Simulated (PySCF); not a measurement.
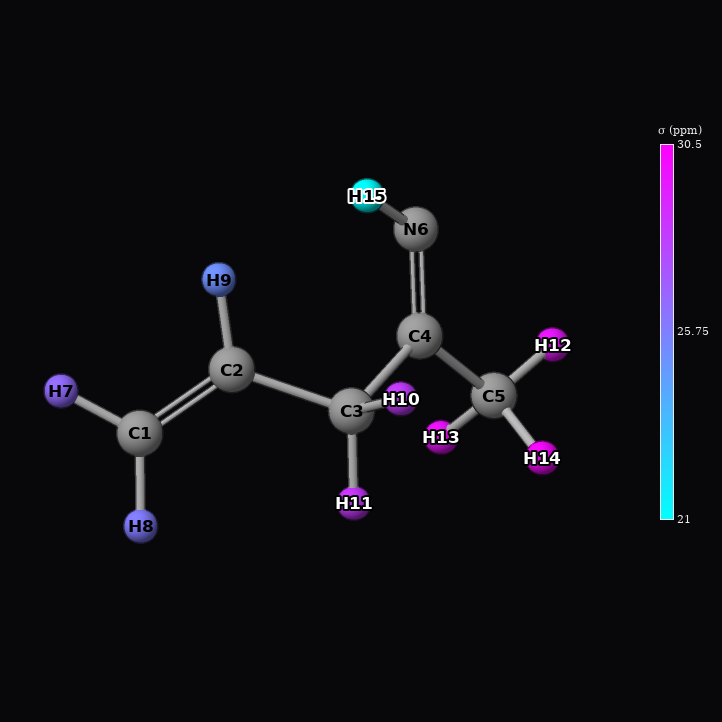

Atoms are coloured by their isotropic NMR shieldings (H only, the others grey). Geometry: a frame of a GFN2-xTB molecular-dynamics simulation, not a minimum. Level of theory: GIAO PBE0/pcSseg-1 NMR shielding, non-relativistic, gas phase (PySCF 2.14.0).

List the isotropic NMR shieldings of the H atoms.

| atom | σ (ppm) |
| --- | --- |
| H7 | 26.47 |
| H8 | 25.83 |
| H9 | 25.14 |
| H10 | 28.27 |
| H11 | 28.43 |
| H12 | 29.67 |
| H13 | 29.80 |
| H14 | 30.14 |
| H15 | 21.06 |

Timing: the PBE0/pcSseg-1 NMR shielding run behind this (15 atoms in its input) took 8.4 s on one thread of AMD EPYC 9R45, with a peak memory of 0.73 GiB. The host was shared, so the time is rough.
